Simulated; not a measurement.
## Bands, cutoff and cost in G0W0 for GaSe (GaSe-type monolayer)

Wanted: a G0W0 gap for GaSe (GaSe-type monolayer) that is converged in bands and cutoff, or an estimate of the limit.

Program: an electronic-structure code. Level of theory: G0W0 on PBE, plane waves, PAW. Results are calculated unless marked as measured.

### 1. Starting point

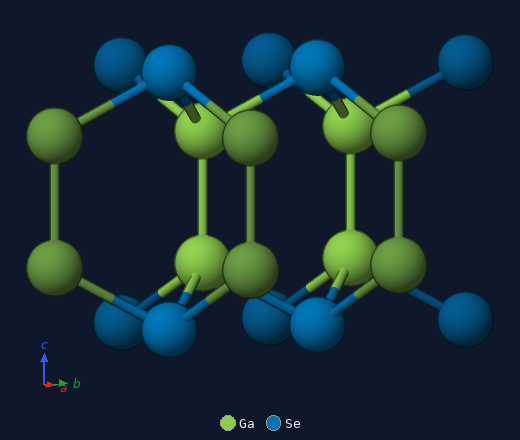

Start, viewed from the side, with the c axis up; gallium green, selenium blue. 1×2×1 cells are drawn. Some periodic images of atoms are drawn too.

The cell holds 4 atoms: 2 Ga and 2 Se. Its edges and angles: a = 3.817 Å, b = 3.817 Å, c = 32.800 Å, α = 90.0°, β = 90.0°, γ = 120.0°. Vacuum lies along c.

The structure was relaxed with PBE. The runs that relaxed it are not among those shown. The default PAW set here is soft_1. Its files were made with PBE. The Coulomb interaction is cut off across the vacuum.

### 2. 178 empty bands, screening to 33 eV

Now the one-shot GW correction: screening in the RPA, then the self-energy of the levels asked for.

input.yaml reads:

```yaml
crystal:
  lattice:
    - [3.8169664597, 0.0, 0.0]
    - [-1.9084832298, 3.3055899195, 0.0]
    - [0.0, 0.0, 32.8]
  atoms:
    - { symbol: Ga, position: [0.3333333333, 0.6666666667, 0.537629852] }
    - { symbol: Ga, position: [0.3333333333, 0.6666666667, 0.462370148] }
    - { symbol: Se, position: [0.6666666667, 0.3333333333, 0.5733287858] }
    - { symbol: Se, position: [0.6666666667, 0.3333333333, 0.4266712142] }
  periodic: [true, true, false]
kpoints:
  mp_grid: { grid: [6, 6, 1] }
hamiltonian:
  xc: pbe
  pseudopotentials: { kind: paw, paw: { folder: "./paw" } }
scf:
  occupations: { method: fixed }
gw:
  n_empty_bands: 178
  ecut_chi: 33.0
  qp_bands: [v2, c2]
  qp_kpoints: band_edges
  screening: { model: contour_deformation }
```

Run with:

```sh
dft run input.yaml --threads 3 --pin off --max-ram 92160MiB --backend cuda --events-out ev --progress --plain --runs-dir out --devices 1 --max-vram 13GiB
```

Numbers of over 12 decimals in the logs are rounded to 6 here.

Output:

```text
GPUs: using 1 of 1 available (devices: 1).
Engine: dft, x86_64-unknown-linux-gnu
Pseudopotentials: kind: paw
Pseudopotential: Ga, paw, valence charge 13, recommended cutoff 420 eV (normal), <dir>
Pseudopotential: Se, paw, valence charge 16, recommended cutoff 420 eV (normal), <dir>
Functional definition: PBE
  parameter kappa = 0.804
  parameter beta = 0.066725
  exchange = pbe_x(kappa = kappa, mu = beta*pi^2/3)
  correlation = pbe_c(beta = beta)
device memory: the entry about to start is reckoned to put 3.9 GiB on a device that reports 61.8 GiB free (of which the cap on the GPU budget leaves the run 13.0 GiB)
GPU FFT provider: cuFFT
GPU libraries: cuBLAS 13.8.2, cuFFT 12.4.0, cuSOLVER 12.3.4
Crystal: 4 atoms, lattice volume = 413.848 Å³
Basis set: ecut = 420 eV, 8089 PW (Γ)
Bands: 35, of which v1, the nominal top of the filled ones, is band 29 counted from 1 (28 counted from 0)
Symmetry: 12 space group operations
Space group: P-6m2 (ITA 187), of the structure as read, at distance tolerance 7.5e-5 Å
k-points: 7 of 36 (time reversal used)
Non-local potential: Ga, projectors of the file, l = 0: 2, l = 1: 2, l = 2: 3, l = 3: 1
Non-local potential: Se, projectors of the file, l = 0: 2, l = 1: 2, l = 2: 3, l = 3: 1
PAW form: soft (Blöchl's): semilocal exchange-correlation on the pseudo side does not see the compensation charge
PAW one-centre angular grid: Ga, 590 points (default); XC on 64 Gauss nodes
PAW one-centre angular grid: Se, 590 points (default); XC on 64 Gauss nodes
Initial density: superposition of atomic densities (neutral atoms: chi_scale 0, normalization atom)
Initial wavefunctions: pseudopotential atomic-orbital guess
GPU buffer pool allocated for 164025 grid points (all kernels)
GPU transforms: local potential and band sums: pruned to the plane-wave sphere, on 25×25×225
Functional: x = pbe(κ = 0.804, μ = 0.219515), c = pbe(β = 0.066725)
iter 1 solved again at ethr=1.92e-3 eV; its pass at ethr=3.10e-3 eV (dr2=1.12e0 eV) is discarded
SCF iter   1: F=—  HF=-18506.810839 eV  |F-HF|=—  |Δ(HF+E_count)|=         —  Δρ=1.67e-2  dr2=1.12e0  ethr=1.92e-3  ⟨swp⟩=1.0  Hψ=1248  notcnv=0  defer=26
preconditioner: auto → Resta (q_TF=auto, 1.966 Å⁻¹)  ε∞=1.6  [insulator: Δε(μ)=1.902 eV  Ē_g=14.130 eV  n_scr=50 (ndim 8)  ℏωp=11.3 eV  f_vac=0.738  ε∞_Penn≈1.6  vacuum switching on, ρ_ref=1.4e-2 e/Å³]
SCF iter   2: F=—  HF=-18506.609763 eV  |F-HF|=—  |Δ(HF+E_count)|=   2.01e-1  Δρ=9.27e-3  dr2=2.81e-1  ethr=1.92e-3  ⟨swp⟩=3.9  Hψ=443  notcnv=0  defer=28
SCF iter   3: F=—  HF=-18506.604579 eV  |F-HF|=—  |Δ(HF+E_count)|=   5.18e-3  Δρ=3.98e-3  dr2=1.19e-1  ethr=4.84e-4  ⟨swp⟩=3.6  Hψ=465  notcnv=0  defer=28
SCF iter   4: F=—  HF=-18506.589797 eV  |F-HF|=—  |Δ(HF+E_count)|=   1.48e-2  Δρ=9.61e-4  dr2=5.89e-3  ethr=2.05e-4  ⟨swp⟩=3.1  Hψ=423  notcnv=0  defer=28
SCF iter   5: F=—  HF=-18506.589755 eV  |F-HF|=—  |Δ(HF+E_count)|=   4.24e-5  Δρ=3.14e-4  dr2=2.93e-4  ethr=1.02e-5  ⟨swp⟩=3.0  Hψ=421  notcnv=0  defer=28
SCF iter   6: F=—  HF=-18506.589772 eV  |F-HF|=—  |Δ(HF+E_count)|=   1.74e-5  Δρ=1.11e-4  dr2=2.81e-5  ethr=5.05e-7  ⟨swp⟩=2.9  Hψ=491  notcnv=0  defer=28
SCF iter   7: F=—  HF=-18506.589789 eV  |F-HF|=—  |Δ(HF+E_count)|=   1.68e-5  Δρ=3.84e-5  dr2=4.39e-6  ethr=4.85e-8  ⟨swp⟩=2.4  Hψ=414  notcnv=0  defer=27
SCF iter   8: F=—  HF=-18506.589796 eV  |F-HF|=—  |Δ(HF+E_count)|=   6.95e-6  Δρ=7.04e-6  dr2=2.04e-7  ethr=7.56e-9  ⟨swp⟩=3.7  Hψ=514  notcnv=0  defer=28
SCF iter   9: F=-18506.589796 eV  HF=-18506.589796 eV  |F-HF|=3.15e-9  |Δ(HF+E_count)|=   3.32e-7  Δρ=1.46e-6  dr2=1.38e-8  ethr=1.72e-10  ⟨swp⟩=16.0  Hψ=1294  notcnv=0
SCF 1 converged in 9 iterations: F = -18506.589796 eV  dr2 = 1.38e-8
  greatest PAW one-centre occupation: 1.000 electrons in one spin orbital (limit 2), on the Se atom at site 3 (counted from 0), in its partial waves of l = 2
device memory: the entry about to start is reckoned to put 5.2 GiB (of the 5.3 GiB reckoned in all, the device holds 0.1 GiB already) on a device that reports 60.3 GiB free (of which the cap on the GPU budget leaves the run 13.0 GiB)
NSCF: frozen V_eff on 7 k-points
the band table was solved once the SCF had ended and its energy, with any forces and stress, was formed, with the checks that follow a solve (1291 applications of the Hamiltonian). They found nothing against the state; the energy, forces and stress were not computed again (output.eigenvalues in the input reference)
device memory: the entry about to start is reckoned to put 5.1 GiB on a device that reports 57.3 GiB free (of which the cap on the GPU budget leaves the run 13.0 GiB)
NSCF: frozen V_eff on 7 k-points
G₀W₀ screening: q 1/7
[... further progress lines ...]
SCF converged after 9 iterations
Free energy (F): -18506.589796 eV
Harris-Foulkes:  -18506.589796 eV  (|F-HF|=3.15e-9)
Internal energy: -18506.589796 eV  (E = F + TS)
E sigma→0 (E₀):  -18506.589796 eV
Fermi energy:    -5.813301 eV
--- Per-component energies (eV) ---
  E_band       = -1647.333775
  E_kinetic    = 442.768283
  E_local      = -150477.117973  (includes V_loc(G=0)·N_el)
  E_nonlocal   = -895.890219
  E_hartree    = 75380.708857
  E_xc         = -295.872603
  E_vxc        = -291.219450  (∫ρ·V_xc dr)
  E_paw        = -8241.463972  (= ΣΔE_a)
  E_vpaw       = -1187.288356  (= ΣTr[D̂ρ^β])
  E_aug_tail   = -0.001176  (compensation charges beyond the density's cutoff)
  E_ewald      = 65580.279007
  E_smearing   = -0.000000  (= −TS)
  E_closure    = -0.000000  (closes the sum)
  Σ components = -18506.589796   (vs F -18506.589796, Δ=0.00e0)
--- Band table (eV; the first three rows and the last of 7) ---
  k-point 0: bands = [... 25 lower, -6.4420, -6.3190, -6.3190, -5.8983, -4.0012, -2.9970, -1.1445 (-1.1445°), -1.1445 (-1.1445°), ... 2 higher]
  k-point 1: bands = [... 25 lower, -7.5879, -6.8339, -6.6657, -5.8133, -2.9318, -2.5360, -1.2471 (-1.2471°), -0.7465 (-0.7465°), ... 2 higher]
  k-point 2: bands = [... 25 lower, -7.7433, -7.4499, -7.2268, -6.3513, -3.3530, -3.2092, -0.9993, -0.9059, ... 2 higher]
  k-point 6: bands = [... 25 lower, -9.1641, -7.8635, -7.3160, -7.1789, -3.1701, -2.5650, -1.1541, -0.2669, ... 2 higher]
  ° read free of the cell's end (the report's vacuum.weakly_bound_levels)
--- G₀W₀: contour deformation, 6 samples at zero and on the imaginary axis and 2 off it, 36 q-points, 178 empty bands' worth ---
  eigenvalues of the whole cell's RPA ε∞ on this k-mesh (on a slab, of 1 + 4πα/V) = 1.2002, 2.8746, 2.8746; static W/v taken at q = 0 is 0.531438
  bands read: the sum over 207 bands ends inside a degenerate multiplet in 1 slot, whose members it reads at an even weight; the widest, k=0: bands 207 to 208 (counted from 1) at 1/2 each
  gw.qp_kpoints: band_edges: 7 of 7 stored k-points solved, in 1 pass; an edge of the gap read off the rows below is read off those points alone
    ik  band        ε_KS         Σx   Σc(E_QP)       V_xc       Z   E_QP_lin       E_QP  E_QP is
     0    28     -6.3190   -18.1761     2.0239   -15.8879  0.7547    -6.5847    -6.5832  root
     0    29     -5.8983   -15.6251     1.6483   -13.5841  0.7584    -6.2942    -6.2909  root
     0    30     -4.0012   -10.2030    -2.7327   -13.9332  0.7820    -2.9833    -3.0037  root
     0    31     -2.9970    -8.7984    -3.2238   -13.0009  0.7797    -1.9980    -2.0182  root
     1    28     -6.6657   -17.9255     2.1041   -15.5146  0.7509    -6.9747    -6.9725  root
     1    29     -5.8133   -15.9913     1.7002   -13.9332  0.7588    -6.1740    -6.1713  root
     1    30     -2.9318   -10.7245    -2.9406   -14.7983  0.7698    -1.7657    -1.7985  root
     1    31     -2.5360    -7.6056    -3.3290   -11.7746  0.7739    -1.6788    -1.6960  root
     2    28     -7.2268   -17.6632     2.2755   -15.0218  0.7436    -7.5962    -7.5928  root
     2    29     -6.3513   -16.0156     1.8030   -13.8454  0.7531    -6.7215    -6.7185  root
     2    30     -3.3530    -7.4536    -3.0528   -11.1500  0.7794    -2.7008    -2.7095  root
     2    31     -3.2092    -9.8735    -2.9820   -13.9159  0.7717    -2.1217    -2.1487  root
     3    28     -7.4642   -17.5790     2.3523   -14.8401  0.7404    -7.8547    -7.8507  root
     3    29     -7.0643   -15.4794     1.9490   -13.0758  0.7449    -7.5244    -7.5189  root
     3    30     -3.6376    -9.7318    -2.8523   -13.5958  0.7753    -2.6034    -2.6260  root
     3    31     -3.4712    -7.8632    -3.0050   -11.4816  0.7781    -2.8500    -2.8578  root
     4    28     -7.5361   -17.2268     2.2822   -14.5440  0.7389    -7.9412    -7.9367  root
     4    29     -6.0378   -16.2551     1.7819   -14.1304  0.7562    -6.3830    -6.3805  root
     4    30     -2.4233   -11.1081    -3.1396   -15.4949  0.7590    -1.1296    -1.1760  root
     4    31     -2.3867    -7.8469    -3.1891   -11.7566  0.7694    -1.6531    -1.6662  root
     5    28     -7.3677   -16.9977     2.5487   -14.0063  0.7250    -7.8175    -7.8104  root
     5    29     -6.8169   -15.8390     1.9243   -13.5079  0.7485    -7.2279    -7.2238  root
     5    30     -2.8388    -7.8645    -3.0605   -11.5299  0.7717    -2.2257    -2.2339  root
     5    31     -2.8006   -10.2831    -3.0216   -14.4464  0.7667    -1.6246    -1.6590  root
     6    28     -7.3160   -15.4483     1.9603   -13.0652  0.7483    -7.7433    -7.7388  root
     6    29     -7.1789   -17.1342     2.5220   -14.1855  0.7286    -7.6115    -7.6055  root
     6    30     -3.1701    -6.9442    -3.0445   -10.4929  0.7765    -2.6606    -2.6659  root
     6    31     -2.5650   -10.1489    -3.1414   -14.4541  0.7650    -1.3638    -1.4012  root
```

Run time: 26 s. Hardware: 1 × NVIDIA H100 80GB HBM3 (shared by 6 runs) with 3 threads of AMD EPYC 7R13 (Zen 3), shared host; peak memory 1.4 GiB; 21 s of CPU time.

In the SCF lines HF is the Harris–Foulkes energy and dr2 the Hartree energy of the density residual, in eV; the loop may stop once dr2 is under the threshold and the program's other checks hold. Hψ counts applications of the Hamiltonian.

This step gave:

```yaml
bands_summed: 207
plane_waves_in_the_screening_matrix: 169
q_points_in_the_mesh: 36
g0w0_gap_on_the_mesh: 3.168 eV
k_of_the_valence_top: 0, 0.1667, 0
k_of_the_conduction_bottom: 0, 0, 0
starting_gap_on_the_mesh: 1.812 eV
z_at_the_valence_top: 0.7588
z_at_the_conduction_bottom: 0.7820
least_direct_g0w0_gap_on_the_computed_points: 3.287 eV
```

The gap on the mesh goes from 1.81 eV to 3.17 eV, a correction of +1.36 eV. Between the two edge states, bare exchange in place of the xc potential would open the gap by 5.79 eV, and correlation takes back 4.43 eV.

### 3. 503 empty bands, screening to 66 eV

Another rung: the empty bands reach about as high as the screening cutoff, so the two stay in balance.

input.yaml, as its differences from that of step 2:

```diff
@@ -19,4 +19,4 @@
 gw:
-  n_empty_bands: 178
-  ecut_chi: 33.0
+  n_empty_bands: 503
+  ecut_chi: 66.0
   qp_bands: [v2, c2]
```

Output:

```text
GPUs: using 1 of 1 available (devices: 1).
[...]
GPU FFT provider: cuFFT
GPU libraries: cuBLAS 13.8.2, cuFFT 12.4.0, cuSOLVER 12.3.4
Crystal: 4 atoms, lattice volume = 413.848 Å³
Basis set: ecut = 420 eV, 8089 PW (Γ)
Bands: 35, of which v1, the nominal top of the filled ones, is band 29 counted from 1 (28 counted from 0)
Symmetry: 12 space group operations
[...]
k-points: 7 of 36 (time reversal used)
[...]
GPU buffer pool allocated for 164025 grid points (all kernels)
[...]
SCF iter   9: F=-18506.589796 eV  HF=-18506.589796 eV  |F-HF|=3.15e-9  |Δ(HF+E_count)|=   3.32e-7  Δρ=1.46e-6  dr2=1.38e-8  ethr=1.72e-10  ⟨swp⟩=16.0  Hψ=1294  notcnv=0
SCF 1 converged in 9 iterations: F = -18506.589796 eV  dr2 = 1.38e-8
[...]
NSCF: frozen V_eff on 7 k-points
[...]
G₀W₀ screening: q 1/7
[... further progress lines ...]
SCF converged after 9 iterations
Free energy (F): -18506.589796 eV
[...]
Internal energy: -18506.589796 eV  (E = F + TS)
E sigma→0 (E₀):  -18506.589796 eV
Fermi energy:    -5.813301 eV
[...]
--- Band table (eV; the first three rows and the last of 7) ---
  k-point 0: bands = [... 25 lower, -6.4420, -6.3190, -6.3190, -5.8983, -4.0012, -2.9970, -1.1445 (-1.1445°), -1.1445 (-1.1445°), ... 2 higher]
  k-point 1: bands = [... 25 lower, -7.5879, -6.8339, -6.6657, -5.8133, -2.9318, -2.5360, -1.2471 (-1.2471°), -0.7465 (-0.7465°), ... 2 higher]
  k-point 2: bands = [... 25 lower, -7.7433, -7.4499, -7.2268, -6.3513, -3.3530, -3.2092, -0.9993, -0.9059, ... 2 higher]
  k-point 6: bands = [... 25 lower, -9.1641, -7.8635, -7.3160, -7.1789, -3.1701, -2.5650, -1.1541, -0.2669, ... 2 higher]
  ° read free of the cell's end (the report's vacuum.weakly_bound_levels)
[...]
0    28     -6.3190   -18.1761     1.6869   -15.8879  0.7491    -6.9283    -6.9202  root
     0    29     -5.8983   -15.6251     1.3591   -13.5841  0.7532    -6.5907    -6.5802  root
     0    30     -4.0012   -10.2030    -3.0053   -13.9332  0.7772    -3.2669    -3.2763  root
     0    31     -2.9970    -8.7984    -3.5105   -13.0009  0.7764    -2.2936    -2.3049  root
     1    28     -6.6657   -17.9255     1.7785   -15.5146  0.7457    -7.3078    -7.2981  root
     1    29     -5.8133   -15.9913     1.3806   -13.9332  0.7537    -6.5009    -6.4908  root
     1    30     -2.9318   -10.7245    -3.2644   -14.7983  0.7648    -2.1078    -2.1224  root
     1    31     -2.5360    -7.6056    -3.5850   -11.7746  0.7717    -1.9447    -1.9520  root
[...]
6    28     -7.3160   -15.4483     1.6424   -13.0652  0.7452    -8.0713    -8.0567  root
     6    29     -7.1789   -17.1342     2.2363   -14.1855  0.7237    -7.9086    -7.8913  root
     6    30     -3.1701    -6.9442    -3.2029   -10.4929  0.7759    -2.8220    -2.8243  root
     6    31     -2.5650   -10.1489    -3.4790   -14.4541  0.7613    -1.7226    -1.7389  root
```

Wall time 38 s (1 × NVIDIA H100 80GB HBM3 (shared by 6 runs) with 3 threads); peak memory 2.1 GiB; 37 s of CPU time.

Numbers from this step:

- bands summed: 532
- plane waves in the screening matrix: 541
- q-points in the mesh: 36
- G0W0 gap on the mesh: 3.215 eV
- k of the valence top: 0, 0.1667, 0
- k of the conduction bottom: 0, 0, 0
- starting gap on the mesh: 1.812 eV
- Z at the valence top: 0.7537
- Z at the conduction bottom: 0.7772
- least direct G0W0 gap on the computed points: 3.304 eV

Against the run with 6×6×1 mesh, 178 empty bands, screening to 33 eV, the gap moves by +0.05 eV.

### 4. 1084 empty bands, screening to 110 eV

input.yaml, as its differences from that of step 3:

```diff
@@ -18,5 +18,6 @@
   occupations: { method: fixed }
+  convergence: { dr2_threshold: 1.0e-10 }
 gw:
-  n_empty_bands: 503
-  ecut_chi: 66.0
+  n_empty_bands: 1084
+  ecut_chi: 110.0
   qp_bands: [v2, c2]
```

Output:

```text
GPUs: using 1 of 1 available (devices: 1).
[...]
GPU FFT provider: cuFFT
GPU libraries: cuBLAS 13.8.2, cuFFT 12.4.0, cuSOLVER 12.3.4
Crystal: 4 atoms, lattice volume = 413.848 Å³
Basis set: ecut = 420 eV, 8089 PW (Γ)
Bands: 35, of which v1, the nominal top of the filled ones, is band 29 counted from 1 (28 counted from 0)
Symmetry: 12 space group operations
[...]
k-points: 7 of 36 (time reversal used)
[...]
1    31     -2.5359    -7.6056    -3.7269   -11.7745  0.7716    -2.0901    -2.0939  root
[...]
6    28     -7.3161   -15.4483     1.4676   -13.0652  0.7448    -8.2553    -8.2315  root
     6    29     -7.1789   -17.1342     2.0432   -14.1855  0.7218    -8.1142    -8.0844  root
     6    30     -3.1700    -6.9443    -3.2955   -10.4928  0.7756    -2.9157    -2.9169  root
     6    31     -2.5649   -10.1489    -3.6965   -14.4541  0.7603    -1.9481    -1.9563  root
[key lines of the parts left out:]
SCF converged after 11 iterations
Free energy (F): -18506.589797 eV
Fermi energy:    -5.813291 eV
```

Elapsed: 60 s, on 1 × NVIDIA H100 80GB HBM3 (shared by 6 runs) with 3 threads; peak memory 3.8 GiB.

This step gave:

| Property | Result |
| --- | --- |
| bands summed | 1113 |
| plane waves in the screening matrix | 1107 |
| G0W0 gap on the mesh | 3.203 eV |
| k of the valence top | 0, 0.1667, 0 |
| k of the conduction bottom | 0, 0, 0 |
| starting gap on the mesh | 1.812 eV |
| least direct G0W0 gap on the computed points | 3.281 eV |

Against the run with 6×6×1 mesh, 503 empty bands, screening to 66 eV, the gap moves by −0.011 eV.

### 5. 1991 empty bands, screening to 165 eV

input.yaml, as its differences from that of step 4:

```diff
@@ -18,6 +18,5 @@
   occupations: { method: fixed }
-  convergence: { dr2_threshold: 1.0e-10 }
 gw:
-  n_empty_bands: 1084
-  ecut_chi: 110.0
+  n_empty_bands: 1991
+  ecut_chi: 165.0
   qp_bands: [v2, c2]
```

Output:

```text
GPUs: using 1 of 1 available (devices: 1).
[...]
GPU FFT provider: cuFFT
GPU libraries: cuBLAS 13.8.2, cuFFT 12.4.0, cuSOLVER 12.3.4
Crystal: 4 atoms, lattice volume = 413.848 Å³
Basis set: ecut = 420 eV, 8089 PW (Γ)
Bands: 35, of which v1, the nominal top of the filled ones, is band 29 counted from 1 (28 counted from 0)
Symmetry: 12 space group operations
[...]
k-points: 7 of 36 (time reversal used)
[...]
1    31     -2.5360    -7.6056    -3.8059   -11.7746  0.7715    -2.1702    -2.1729  root
[...]
6    28     -7.3160   -15.4483     1.3758   -13.0652  0.7446    -8.3527    -8.3233  root
     6    29     -7.1789   -17.1342     1.9358   -14.1855  0.7214    -8.2298    -8.1918  root
     6    30     -3.1701    -6.9442    -3.3478   -10.4929  0.7755    -2.9684    -2.9692  root
     6    31     -2.5650   -10.1489    -3.8156   -14.4541  0.7600    -2.0702    -2.0754  root
[key lines of the parts left out:]
SCF converged after 9 iterations
Free energy (F): -18506.589796 eV
Fermi energy:    -5.813301 eV
```

It took 3 min on 1 × NVIDIA H100 80GB HBM3 (shared by 6 runs) with 3 threads; peak memory 7.8 GiB.

Numbers from this step:

| Item | Value |
| --- | --- |
| bands summed | 2020 |
| plane waves in the screening matrix | 1905 |
| G0W0 gap on the mesh | 3.181 eV |
| k of the valence top | 0, 0.1667, 0 |
| k of the conduction bottom | 0, 0, 0 |
| starting gap on the mesh | 1.812 eV |
| least direct G0W0 gap on the computed points | 3.254 eV |

Against the run with 6×6×1 mesh, 1084 empty bands, screening to 110 eV, the gap moves by −0.02 eV.

[end of part 1 of 2]

[Paths, hosts, dates, memory and timing lines, banners, echoed tables and standing remarks are left out of the program output.]

[Logs are printed without paths, hosts, clocks, repeated set-up lines and the standing remarks that a program may print on its own settings, such as how far it seeks lower states.]

[Runs of the session that timed out or met a known fault of the program may be left out.]

[Cells called generated may have been cut or substituted from an entry of the Crystallography Open Database or the Materials Project.]

[Hosts, paths, dates, database ids (printed as entryN), source tags and the programs' standing remarks are cut or masked in the printed files.]
